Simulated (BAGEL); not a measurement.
**One shape, several levels: doublet F2H2OSi−**

Wanted: a comparison of 3 runs (UHF/3-21G, ROHF/6-31G*, ROHF/6-311+G**) of doublet F2H2OSi−. 

The calculation is run with BAGEL 1.2.2.

### 1 The system as given

F2H2OSi− has 6 atoms, charge -1, and is taken as a doublet. As SMILES of the parent species, `O[SiH](F)F`. The coordinates come from a PBE0-D4/def2-TZVP relaxation. That shape belongs to the parent species and isn't relaxed for this state.

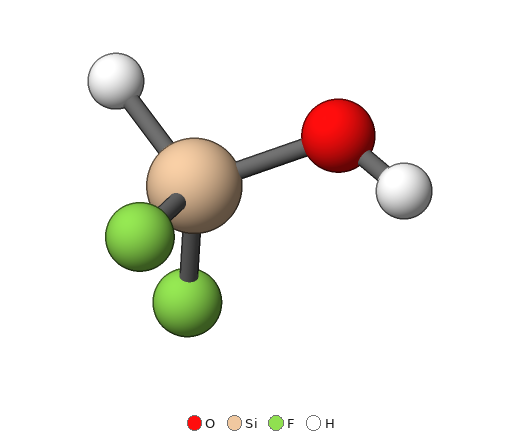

Viewed from a chosen angle; oxygen red, silicon light orange, fluorine green, hydrogen white.

### 2 The energy at UHF/3-21G (density fitting with qzvpp-jkfit) (run 1)

input.json reads:

```json
{ "bagel": [

{
  "title": "molecule",
  "basis": "3-21g",
  "df_basis": "qzvpp-jkfit",
  "angstrom": true,
  "geometry": [
    { "atom": "O", "xyz": [       0.027700,       1.137900,      -0.556400 ] },
    { "atom": "Si", "xyz": [       0.121400,      -0.236200,       0.285200 ] },
    { "atom": "F", "xyz": [       0.731800,      -1.405100,      -0.592400 ] },
    { "atom": "F", "xyz": [      -1.315500,      -0.739700,       0.722100 ] },
    { "atom": "H", "xyz": [      -0.477400,       1.183000,      -1.369500 ] },
    { "atom": "H", "xyz": [       0.954100,      -0.003800,       1.464900 ] }
  ]
},

{ "title": "uhf", "charge": -1, "nopen": 1 },

{ "title": "print", "file": "orbitals.molden", "orbitals": true }

]}
```

The run is started by

```
BAGEL_NUM_THREADS=1 BAGEL input.json > input.out
```

The program printed:

```text
* using 1 threads per process

  ===============================================================
  ===============================================================

  *** Geometry ***

  { "atom" : "O", "xyz" : [      0.052345,      2.150319,     -1.051444 ] },
  { "atom" : "Si", "xyz" : [      0.229413,     -0.446353,      0.538950 ] },
  { "atom" : "F", "xyz" : [      1.382902,     -2.655254,     -1.119474 ] },
  { "atom" : "F", "xyz" : [     -2.485935,     -1.397830,      1.364571 ] },
  { "atom" : "H", "xyz" : [     -0.902155,      2.235546,     -2.587980 ] },
  { "atom" : "H", "xyz" : [      1.802988,     -0.007181,      2.768260 ] },

  Number of auxiliary basis functions:      395

  Since a DF basis is specified, we compute 2- and 3-index integrals:
    o Being stored without compression. Storage requirement is 0.006 GB

  Number of basis functions:       44
  Number of electrons      :       42

    * METHOD: MOLECULE                             0.15

  *** Open-shell HF ***

  === Nuclear Repulsion ===
   188.4139496484

      * DIIS with orbital gradients will be used.

  === UHF iteration (3-21g) ===
      0       -560.56178860          0.07701395           0.06
      1       -560.73022390          0.04382395           0.07
      2       -560.77713686          0.02447070           0.07
      3       -560.79808989          0.00110757           0.07
      4       -560.79862049          0.00071798           0.05
      5       -560.79907528          0.00040186           0.07
      6       -560.79948310          0.00020236           0.07
      7       -560.79961079          0.00009964           0.05
      8       -560.79963969          0.00005162           0.05
      9       -560.79964388          0.00002676           0.05
     10       -560.79964523          0.00000863           0.05
     11       -560.79964536          0.00000493           0.05
     12       -560.79964540          0.00000157           0.05
     13       -560.79964541          0.00000086           0.05
     14       -560.79964541          0.00000047           0.05
     15       -560.79964541          0.00000029           0.05
     16       -560.79964541          0.00000015           0.05
     17       -560.79964541          0.00000005           0.05
     18       -560.79964541          0.00000003           0.05
     19       -560.79964541          0.00000002           0.05
     20       -560.79964541          0.00000001           0.05
     21       -560.79964541          0.00000001           0.05
    * SCF iteration converged.

    * S^2 (UHF) is 0.7540

    * Permanent dipole moment:
           (   -0.269187,     1.033501,    -0.942821) a.u.

    * METHOD: UHF                                  1.34

    * METHOD: PRINT                                0.00

  ===============================================================
```

Run time: 1.8 s. Hardware: 1 thread of Intel Xeon Platinum 8259CL at 2.50GHz (Skylake/Cascade Lake), shared host; peak memory 0.08 GiB.

### 3 The energy at ROHF/6-31G(d) (density fitting with qzvpp-jkfit, spherical functions) (run 2)

job.json reads:

```json
{ "bagel": [

{
  "title": "molecule",
  "basis": "6-31gs.json",
  "df_basis": "qzvpp-jkfit",
  "angstrom": true,
  "geometry": [
    { "atom": "O", "xyz": [    0.027700,    1.137900,   -0.556400 ] },
    { "atom": "Si", "xyz": [    0.121400,   -0.236200,    0.285200 ] },
    { "atom": "F", "xyz": [    0.731800,   -1.405100,   -0.592400 ] },
    { "atom": "F", "xyz": [   -1.315500,   -0.739700,    0.722100 ] },
    { "atom": "H", "xyz": [   -0.477400,    1.183000,   -1.369500 ] },
    { "atom": "H", "xyz": [    0.954100,   -0.003800,    1.464900 ] }
  ]
},
{ "title": "rohf", "charge": -1, "nopen": 1 },
{ "title": "print", "file": "orbitals.molden", "orbitals": true }

]}
```

The basis set 6-31G* is read from a file made from the Basis Set Exchange's data (not shown).

The run is started by

```
BAGEL_NUM_THREADS=1 BAGEL job.json > job.out
```

The program printed:

```text
* using 1 threads per process

  ===============================================================
  ===============================================================

  *** Geometry ***

  { "atom" : "O", "xyz" : [      0.052345,      2.150319,     -1.051444 ] },
  { "atom" : "Si", "xyz" : [      0.229413,     -0.446353,      0.538950 ] },
  { "atom" : "F", "xyz" : [      1.382902,     -2.655254,     -1.119474 ] },
  { "atom" : "F", "xyz" : [     -2.485935,     -1.397830,      1.364571 ] },
  { "atom" : "H", "xyz" : [     -0.902155,      2.235546,     -2.587980 ] },
  { "atom" : "H", "xyz" : [      1.802988,     -0.007181,      2.768260 ] },

  Number of auxiliary basis functions:      395

  Since a DF basis is specified, we compute 2- and 3-index integrals:
    o Being stored without compression. Storage requirement is 0.013 GB

  Number of basis functions:       64
  Number of electrons      :       42

    * METHOD: MOLECULE                             0.20

  *** Open-shell HF ***

  === Nuclear Repulsion ===
   188.4139496484

      * DIIS with orbital gradients will be used.

  === ROHF iteration (6-31gs.json) ===
      0       -563.48770505          0.06233362           0.09
      1       -563.70139161          0.04104687           0.10
      2       -563.78331660          0.02549350           0.08
      3       -563.83572343          0.00128583           0.11
      4       -563.83657130          0.00073345           0.08
      5       -563.83699944          0.00032184           0.08
      6       -563.83722998          0.00017622           0.08
      7       -563.83731830          0.00008511           0.08
      8       -563.83733804          0.00005184           0.08
      9       -563.83734524          0.00002149           0.08
     10       -563.83734747          0.00000805           0.08
     11       -563.83734729          0.00000493           0.08
     12       -563.83734736          0.00000276           0.08
     13       -563.83734738          0.00000145           0.08
     14       -563.83734734          0.00000081           0.08
     15       -563.83734732          0.00000054           0.08
     16       -563.83734731          0.00000023           0.08
     17       -563.83734731          0.00000011           0.09
     18       -563.83734731          0.00000006           0.09
     19       -563.83734731          0.00000002           0.10
     20       -563.83734731          0.00000001           0.09
    * SCF iteration converged.

    * S^2 (ROHF) is 0.7500

    * Permanent dipole moment:
           (   -0.419407,     1.212120,    -1.268438) a.u.

    * METHOD: ROHF                                 1.99

    * METHOD: PRINT                                0.01

  ===============================================================
```

Wall time 2.4 s (1 thread of Intel Xeon Platinum 8259CL at 2.50GHz (Skylake/Cascade Lake), shared host); peak memory 0.08 GiB.

### 4 The energy at ROHF/6-311+G(d,p) (density fitting with qzvpp-jkfit) (run 3)

calc.json reads:

```json
{ "bagel": [

{
  "title": "molecule",
  "basis": "6-311+gss.json",
  "df_basis": "qzvpp-jkfit",
  "angstrom": true,
  "geometry": [
    { "atom": "O", "xyz": [    0.027700,    1.137900,   -0.556400 ] },
    { "atom": "Si", "xyz": [    0.121400,   -0.236200,    0.285200 ] },
    { "atom": "F", "xyz": [    0.731800,   -1.405100,   -0.592400 ] },
    { "atom": "F", "xyz": [   -1.315500,   -0.739700,    0.722100 ] },
    { "atom": "H", "xyz": [   -0.477400,    1.183000,   -1.369500 ] },
    { "atom": "H", "xyz": [    0.954100,   -0.003800,    1.464900 ] }
  ]
},
{
  "title": "rohf",
  "charge": -1,
  "nopen": 1
},
{
  "title": "print",
  "file": "orbitals.molden",
  "orbitals": true
}

]}
```

The basis set 6-311+G** is read from a file made from the Basis Set Exchange's data (not shown).

The run is started by

```
BAGEL_NUM_THREADS=1 BAGEL calc.json > calc.out
```

The program printed:

```text
* using 1 threads per process

  ===============================================================
  ===============================================================

  *** Geometry ***

  { "atom" : "O", "xyz" : [      0.052345,      2.150319,     -1.051444 ] },
  { "atom" : "Si", "xyz" : [      0.229413,     -0.446353,      0.538950 ] },
  { "atom" : "F", "xyz" : [      1.382902,     -2.655254,     -1.119474 ] },
  { "atom" : "F", "xyz" : [     -2.485935,     -1.397830,      1.364571 ] },
  { "atom" : "H", "xyz" : [     -0.902155,      2.235546,     -2.587980 ] },
  { "atom" : "H", "xyz" : [      1.802988,     -0.007181,      2.768260 ] },

  Number of auxiliary basis functions:      395

  Since a DF basis is specified, we compute 2- and 3-index integrals:
    o Being stored without compression. Storage requirement is 0.037 GB

  Number of basis functions:      108
  Number of electrons      :       42

    * METHOD: MOLECULE                             0.25

  *** Open-shell HF ***

  === Nuclear Repulsion ===
   188.4139496484

      * DIIS with orbital gradients will be used.

  === ROHF iteration (6-311+gss.json) ===
      0       -563.39650464          0.07698310           0.16
      1       -563.73796345          0.06232866           0.16
      2       -563.92028424          0.04031742           0.18
      3       -564.05218182          0.00196688           0.21
      4       -564.05497271          0.00101227           0.18
      5       -564.05554157          0.00037051           0.16
      6       -564.05569743          0.00010133           0.16
      7       -564.05572275          0.00005974           0.21
      8       -564.05573571          0.00003606           0.25
      9       -564.05574169          0.00002631           0.17
     10       -564.05574632          0.00001435           0.16
     11       -564.05574785          0.00000743           0.20
     12       -564.05574809          0.00000472           0.16
     13       -564.05574820          0.00000124           0.16
     14       -564.05574818          0.00000037           0.16
     15       -564.05574818          0.00000015           0.16
     16       -564.05574818          0.00000006           0.16
     17       -564.05574818          0.00000004           0.17
     18       -564.05574818          0.00000003           0.16
     19       -564.05574818          0.00000002           0.16
     20       -564.05574818          0.00000001           0.16
     21       -564.05574818          0.00000000           0.16
    * SCF iteration converged.

    * S^2 (ROHF) is 0.7500

    * Permanent dipole moment:
           (   -1.117793,     0.924637,    -2.217352) a.u.

    * METHOD: ROHF                                 4.03

    * METHOD: PRINT                                0.02

  ===============================================================
```

It took 4.8 s on 1 thread of Intel Xeon Platinum 8259CL at 2.50GHz (Skylake/Cascade Lake), shared host; peak memory 0.12 GiB.

### 5 The series

| run | level | energy (Eh) | ⟨S²⟩ | wall time |
| --- | --- | --- | --- | --- |
| 1 | UHF/3-21G (density fitting with qzvpp-jkfit) | -560.799645 | 0.754 | 1.8 s |
| 2 | ROHF/6-31G* (density fitting with qzvpp-jkfit, spherical functions) | -563.837347 | 0.750 | 2.4 s |
| 3 | ROHF/6-311+G** (density fitting with qzvpp-jkfit) | -564.055748 | 0.750 | 4.8 s |

### 6 Outcome

| quantity | value |
| --- | --- |
| run 3: total energy | -564.05575 Eh |
| run 3: ⟨S²⟩ | 0.750 |

**Reading.** All runs together took 9 s, the longest 4.8 s.
